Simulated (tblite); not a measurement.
## Run report: C2HF2 (charge +1), geometry relaxation

C2HF2, charge +1, computed with GFN2-xTB geometry optimisation, gas phase (tblite 0.8.0).

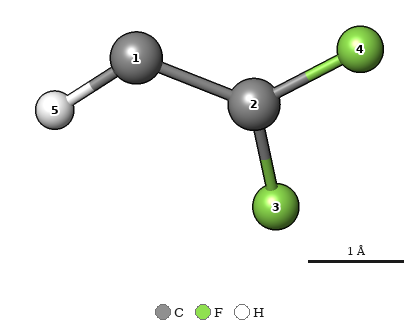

Fig. 1: The starting structure (ball-and-stick view, seen at an oblique angle; atoms are numbered from 1 in the order of the input). Bond lengths as drawn: C–C 1.35 Å, C–F 1.29 to 1.32 Å and C–H 1.09 Å.

**The input**
```
{"job": {"kind": "relax", "xc": "GFN2-xTB", "basis": "xTB"}, "charge": 1, "multiplicity": 1}
C      0.657700    -0.358900    -0.055600
C     -0.526400     0.294400     0.004300
F     -1.673600    -0.298700     0.086400
F     -0.656500     1.603200     0.039500
H      0.653400    -1.444500    -0.060600
```

The first line tells a small driver script what to run in tblite; the rest is the geometry in Å.

Run on 1 CPU thread, shared host.

Launched with:
```bash
OMP_NUM_THREADS=1 python <driver script> task.json out
```

**Log**
```
step      E/eV     max force
  0    -367.54021    3.627
  1    -367.85342    2.558
  2    -368.12834    2.719
  3    -368.35282    1.554
  4    -368.43335    0.318
  5    -368.43622    0.176
  6    -368.43794    0.296
  7    -368.44011    0.245
  8    -368.44205    0.190
  9    -368.44399    0.149
 10    -368.44920    0.356
 11    -368.43950    0.180
 12    -368.47448    1.406
 13    -368.01067    6.124
 14    -368.47448    1.476
 15    -368.47420    1.539
 16    -368.47496    1.370
 17    -368.47538    1.312
 18    -368.47762    1.106
 19    -368.48198    0.855
 20    -368.49389    0.531
 21    -368.53157    0.665
 22    -368.81590    2.688
 23    -368.39967    3.943
 24    -366.50628   22.737
 25    -368.34927    2.554
 26    -367.83222    8.331
 27    -368.22511    2.713
 28    -368.13508    2.695
 29    -368.38888    2.561
 30    -368.21496    2.445
 31    -368.15702    2.700
 32    -368.18763    2.527
 33    -368.17232    2.537
 34    -368.27875    2.624
 35    -368.19029    2.499
 36    -368.06085    2.589
 37    -368.20852    2.443
 38    -368.23064    2.370
 39    -368.39679    2.068
 40    -368.24874    2.284
 41    -368.12086    2.518
 42    -368.26445    2.203
 43    -368.33378    1.920
 44    -368.21674    2.358
 45    -367.95968    2.717
 46    -368.24967    2.205
 47    -368.33542    1.727
 48    -368.47223    1.132
 49    -368.53267    2.483
 50    -368.57931    1.965
 51    -368.69897    4.449
 52    -368.87474    2.341
 53    -368.92879    2.459
 54    -369.01619    1.460
 55    -369.06454    1.128
 56    -369.10823    2.372
 57    -369.13873    2.790
 58    -369.22940    2.579
 59    -369.27350    1.641
 60    -369.30057    0.774
 61    -369.32766    0.956
 62    -369.36647    1.118
 63    -369.48679    1.994
 64    -369.49782    3.718
 65    -369.59528    1.995
 66    -369.64829    1.240
 67    -369.74171    0.975
 68    -369.77394    0.659
 69    -369.78354    0.476
 70    -369.79189    0.560
 71    -369.79595    0.361
 72    -369.79746    0.185
 73    -369.79851    0.204
 74    -369.79893    0.193
 75    -369.79956    0.102
 76    -369.79972    0.034
 77    -369.79976    0.019
 78    -369.79977    0.020
 79    -369.79979    0.024
 80    -369.79982    0.021
 81    -369.79983    0.010
 82    -369.79984    0.005
```

**Trajectory as extended XYZ (Å, eV, eV/Å), 19 of the 83 frames kept, from step=0 to step=82**
```
5
Properties=species:S:1:pos:R:3:forces:R:3 step=0 energy=-367.54021
C     0.6577   -0.3589   -0.0556   -3.5160  -0.8650   0.2130
C    -0.5264    0.2944    0.0043    1.0720   3.0110   0.1050
F    -1.6736   -0.2987    0.0864    0.9230  -0.3430  -0.0720
F    -0.6565    1.6032    0.0395    0.0570  -1.5550  -0.1140
H     0.6534   -1.4445   -0.0606    1.4640  -0.2480  -0.1330
5
Properties=species:S:1:pos:R:3:forces:R:3 step=5 energy=-368.43622
C     0.3511   -0.5200   -0.0382   -0.0780  -0.0360   0.0040
C    -0.4870    0.4691    0.0183    0.0330   0.1070  -0.0220
F    -1.5624   -0.3529    0.0770   -0.0030  -0.1420   0.0040
F    -0.6767    1.6989    0.0323    0.1150  -0.0900   0.0040
H     0.8295   -1.4996   -0.0753   -0.0670   0.1620   0.0110
5
Properties=species:S:1:pos:R:3:forces:R:3 step=9 energy=-368.44399
C     0.2930   -0.5410   -0.0351    0.0170   0.0290  -0.0040
C    -0.4766    0.4917    0.0152    0.0520  -0.0270   0.0000
F    -1.5385   -0.3907    0.0760    0.1370  -0.0580  -0.0090
F    -0.6590    1.7143    0.0328   -0.0820   0.1010   0.0040
H     0.8357   -1.4788   -0.0747   -0.1240  -0.0450   0.0090
5
Properties=species:S:1:pos:R:3:forces:R:3 step=14 energy=-368.47448
C     0.1438   -0.5893   -0.0277   -0.0220   0.4500  -0.0030
C    -0.4486    0.5535    0.0083    1.2570  -0.7730  -0.0460
F    -1.4524   -0.4915    0.0716   -0.1870  -0.4550   0.0070
F    -0.6258    1.7607    0.0342   -0.4590   0.6050   0.0140
H     0.8376   -1.4379   -0.0724   -0.5890   0.1730   0.0280
5
Properties=species:S:1:pos:R:3:forces:R:3 step=18 energy=-368.47762
C     0.1582   -0.5858   -0.0281   -0.0560   0.3090  -0.0010
C    -0.4455    0.5475    0.0097    0.9600  -0.5480  -0.0350
F    -1.4620   -0.4797    0.0719   -0.0160  -0.4000  -0.0030
F    -0.6331    1.7541    0.0337   -0.3920   0.5570   0.0130
H     0.8371   -1.4407   -0.0731   -0.4960   0.0820   0.0250
5
Properties=species:S:1:pos:R:3:forces:R:3 step=23 energy=-368.39967
C     0.1843   -0.5846   -0.0220   -1.0720   0.8670   0.0820
C    -0.3840    0.5368    0.0142   -1.0990   3.7870   0.0370
F    -1.4193   -0.5063    0.0675    0.2760  -0.3970  -0.0120
F    -0.6944    1.7632    0.0296    0.5620  -2.0560  -0.0050
H     0.7680   -1.4136   -0.0752    1.3320  -2.2010  -0.1020
5
Properties=species:S:1:pos:R:3:forces:R:3 step=27 energy=-368.22511
C     0.1913   -0.5683   -0.0301    1.8800  -1.9520  -0.1270
C    -0.4843    0.5156    0.0143    0.0020   1.7270   0.0260
F    -1.5375   -0.3960    0.0764   -0.0570  -0.3030   0.0000
F    -0.6435    1.7652    0.0333   -0.0080  -1.2460  -0.0170
H     0.9286   -1.5210   -0.0799   -1.8170   1.7740   0.1180
5
Properties=species:S:1:pos:R:3:forces:R:3 step=32 energy=-368.18763
C     0.2592   -0.5602   -0.0347    1.7070  -1.3130  -0.1110
C    -0.5259    0.4741    0.0170    0.7860   1.2580  -0.0250
F    -1.5947   -0.3122    0.0802   -0.9120  -0.5420   0.0510
F    -0.6442    1.7388    0.0330    0.1060  -1.2800  -0.0230
H     0.9603   -1.5450   -0.0813   -1.6870   1.8780   0.1080
5
Properties=species:S:1:pos:R:3:forces:R:3 step=36 energy=-368.06085
C     0.4001   -0.5455   -0.0429   -0.4640  -0.3530   0.0350
C    -0.5856    0.3931    0.0245    2.2180   0.1650  -0.1710
F    -1.7355   -0.1387    0.0881   -1.2380  -1.0250   0.0770
F    -0.6532    1.6794    0.0306    0.7430  -1.0470  -0.0320
H     1.0288   -1.5929   -0.0863   -1.2590   2.2600   0.0920
5
Properties=species:S:1:pos:R:3:forces:R:3 step=41 energy=-368.12086
C     0.3801   -0.5457   -0.0417    0.0210  -0.5200   0.0030
C    -0.5784    0.4028    0.0234    2.0240   0.3630  -0.1480
F    -1.7148   -0.1657    0.0868   -1.3370  -0.9140   0.0810
F    -0.6471    1.6863    0.0308    0.5840  -1.0880  -0.0280
H     1.0148   -1.5822   -0.0852   -1.2920   2.1590   0.0920
5
Properties=species:S:1:pos:R:3:forces:R:3 step=46 energy=-368.24967
C     0.3278   -0.5525   -0.0380    0.8860  -0.7400  -0.0570
C    -0.5437    0.4375    0.0203    0.9520   0.5650  -0.0650
F    -1.6556   -0.2443    0.0831   -0.8540  -0.5240   0.0510
F    -0.6460    1.7068    0.0314    0.3280  -1.0720  -0.0200
H     0.9721   -1.5520   -0.0827   -1.3120   1.7700   0.0910
5
Properties=species:S:1:pos:R:3:forces:R:3 step=50 energy=-368.57931
C     0.1285   -0.5554   -0.0225   -1.1520   0.7490   0.0680
C    -0.3758    0.6053    0.0048    0.9850   0.7070  -0.0410
F    -1.3461   -0.6378    0.0644   -0.5680  -0.4120   0.0380
F    -0.6669    1.7824    0.0351   -0.5020   0.4810   0.0240
H     0.7148   -1.3990   -0.0678    1.2360  -1.5250  -0.0890
5
Properties=species:S:1:pos:R:3:forces:R:3 step=55 energy=-369.06454
C     0.0289   -0.4888   -0.0164   -0.9250   0.3340   0.0210
C    -0.2156    0.7934    0.0035    0.5300  -0.9100  -0.0480
F    -1.2222   -0.9822    0.0568   -0.6140  -0.2640   0.0480
F    -0.8102    1.8567    0.0403    0.3470  -0.0740  -0.0070
H     0.6738   -1.3837   -0.0702    0.6620   0.9130  -0.0130
5
Properties=species:S:1:pos:R:3:forces:R:3 step=59 energy=-369.27350
C    -0.0572   -0.5314   -0.0291   -0.7850   1.2730   0.1630
C    -0.2255    0.7690    0.0223   -0.3060  -1.6110  -0.0690
F    -1.2622   -1.1155    0.0546    0.7820  -0.0560  -0.0630
F    -0.8416    1.8147    0.0370    0.2540   0.5850  -0.0020
H     0.8412   -1.1414   -0.0707    0.0550  -0.1910  -0.0280
5
Properties=species:S:1:pos:R:3:forces:R:3 step=64 energy=-369.49782
C    -0.2697   -0.4670    0.0140    0.9630  -3.5860  -0.1860
C    -0.4315    0.7693    0.0052   -1.4800   2.7290   0.1030
F    -1.0008   -1.5878    0.0295    0.5310   1.6210   0.0310
F    -0.6779    1.9940    0.0350    0.8280  -1.6260  -0.0600
H     0.8345   -0.9131   -0.0697   -0.8420   0.8630   0.1120
5
Properties=species:S:1:pos:R:3:forces:R:3 step=68 energy=-369.77394
C    -0.2761   -0.5278    0.0001   -0.5010  -0.2860   0.0300
C    -0.5148    0.7277    0.0027   -0.0180   0.3410   0.0570
F    -1.0544   -1.5676    0.0345    0.5010   0.4270  -0.0390
F    -0.5220    1.9559    0.0330    0.1210  -0.5400  -0.0480
H     0.8218   -0.7928   -0.0562   -0.1030   0.0580  -0.0010
5
Properties=species:S:1:pos:R:3:forces:R:3 step=73 energy=-369.79851
C    -0.3247   -0.5379    0.0012   -0.0220   0.0020   0.0140
C    -0.5450    0.7154    0.0083   -0.1060   0.1710   0.0350
F    -1.0117   -1.6151    0.0287    0.0020   0.0000  -0.0150
F    -0.4562    1.9360    0.0266    0.0300  -0.1230  -0.0240
H     0.7921   -0.7030   -0.0507    0.0960  -0.0500  -0.0090
5
Properties=species:S:1:pos:R:3:forces:R:3 step=77 energy=-369.79976
C    -0.3256   -0.5351    0.0028    0.0050  -0.0040  -0.0050
C    -0.5543    0.7177    0.0118    0.0040  -0.0060   0.0180
F    -1.0127   -1.6128    0.0270   -0.0020  -0.0010  -0.0030
F    -0.4467    1.9352    0.0236   -0.0020   0.0090  -0.0100
H     0.7938   -0.7095   -0.0510   -0.0070   0.0030   0.0010
5
Properties=species:S:1:pos:R:3:forces:R:3 step=82 energy=-369.79984
C    -0.3256   -0.5353    0.0013   -0.0030   0.0010  -0.0040
C    -0.5535    0.7175    0.0181   -0.0010  -0.0020   0.0000
F    -1.0130   -1.6128    0.0257    0.0010   0.0000   0.0020
F    -0.4469    1.9353    0.0198    0.0000   0.0020   0.0010
H     0.7936   -0.7092   -0.0509    0.0030  -0.0010   0.0010
```

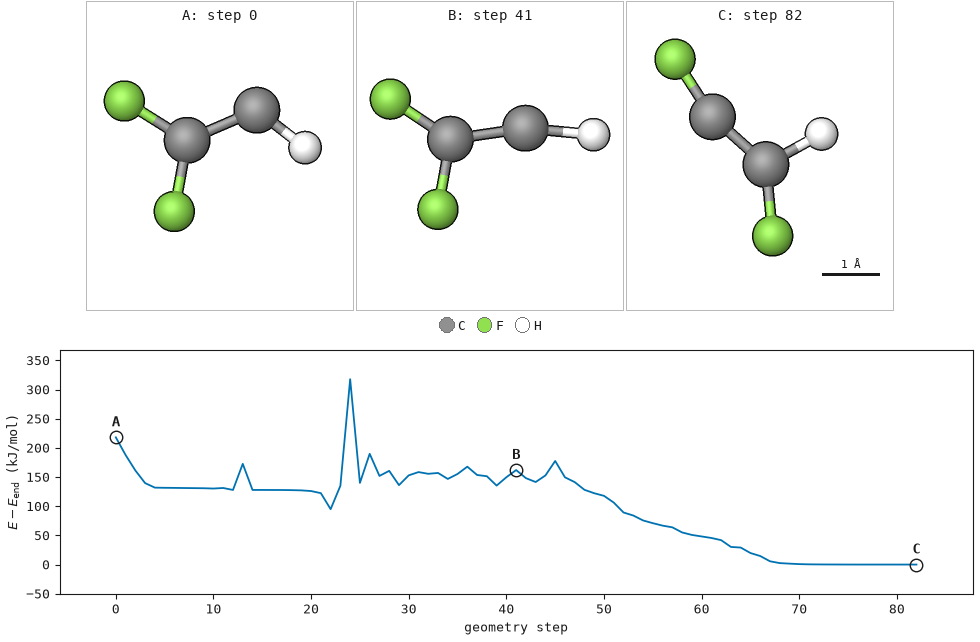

Fig. 2: Frames of the relaxation (ball-and-stick view, seen at a tilt) above the curves, on which the letters mark them (steps are counted from 0).

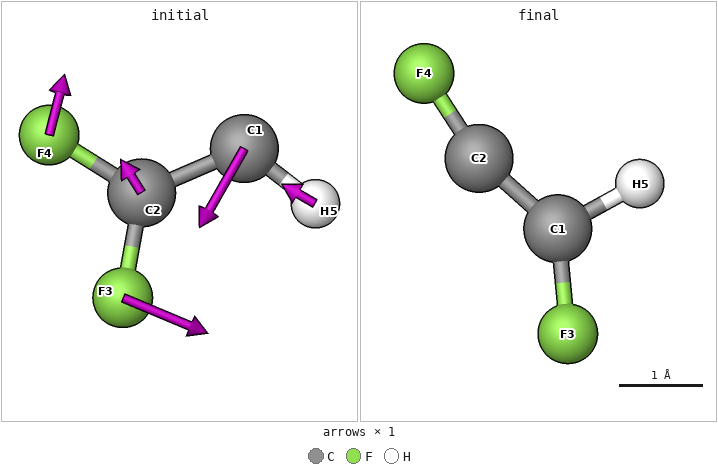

Fig. 3: Before (left) and after (right) the relaxation, at one scale (ball-and-stick view, seen at a tilt). The pink arrows give the displacements, at true length. F3 moves most after the best rigid fit: 1.13 Å. Largest moves by element: F 1.13 Å, C 1.12 Å, H 0.48 Å. Among the contacts that change: C2–F3 1.294 → 2.375 Å, C1–F3 2.336 → 1.278 Å, C2–F4 1.316 → 1.222 Å, C1–C2 1.354 → 1.273 Å. New bonds form: C1–F3 (2.34 → 1.28 Å). Bonds break: C2–F3 (1.29 → 2.38 Å). Among the angles that change: C1–C2–F4 124.6° → 164.7°, C2–C1–H5 118.6° → 109.2°. The energy falls by 218.0 kJ/mol in 82 geometry steps. Largest force component: 3.5 eV/Å at the start, 0.004 eV/Å at the end. (Atoms are counted from 1 in the order of the input.)

**Results in brief**

```csv
quantity,value
outcome,converged
total energy,−369.7998 eV
peak memory,0.38 GiB
```

**Remarks**

The bonding changed during the run.

Time and hardware: the GFN2-xTB geometry optimisation behind this (5 atoms in its input) took 0.25 s on one thread of Intel Xeon 6975P-C. The machine was shared with other jobs, which can slow a run.
